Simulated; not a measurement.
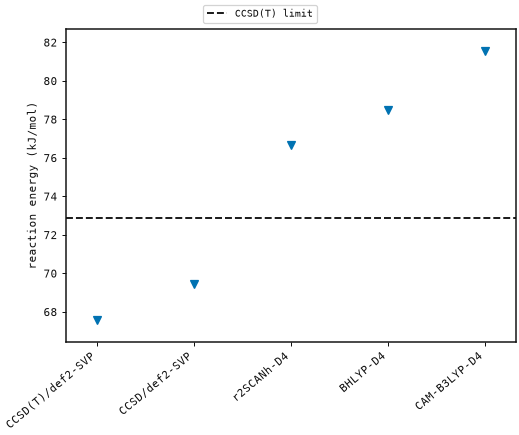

Electronic reaction energy of SiH₃F (F[SiH3]) + AlNH₄O ([NH2][AlH][OH]) → AlSiNH₆O ([OH][AlH][NH][SiH3]) + HF (F) (SMILES in brackets) at several levels (functionals in def2-TZVPP unless a basis is named), isolated molecules at PBE0-D4 triple-zeta geometries, minima by their frequencies, no zero-point or thermal terms. The line is frozen-core CCSD(T) at the basis limit (MP2 extrapolated from triple and quadruple zeta, plus CCSD(T) less MP2 in a smaller set). The distance of CCSD(T)/def2-SVP and CCSD/def2-SVP to the limit includes basis error.

Q: What range do the values span, the line included?

A: From 67.6 kJ/mol (CCSD(T)/def2-SVP) to 81.6 kJ/mol (CAM-B3LYP-D4).

Q: Give the values.

A:
```csv
level,kJ/mol,less CCSD(T) limit
CCSD(T)/def2-SVP,67.6,−5.3
CCSD/def2-SVP,69.4,−3.5
r2SCANh-D4,76.7,3.8
BHLYP-D4,78.5,5.6
CAM-B3LYP-D4,81.6,8.7
CCSD(T) limit,72.9,0.0
```

Caveats: one conformer of each flexible molecule.
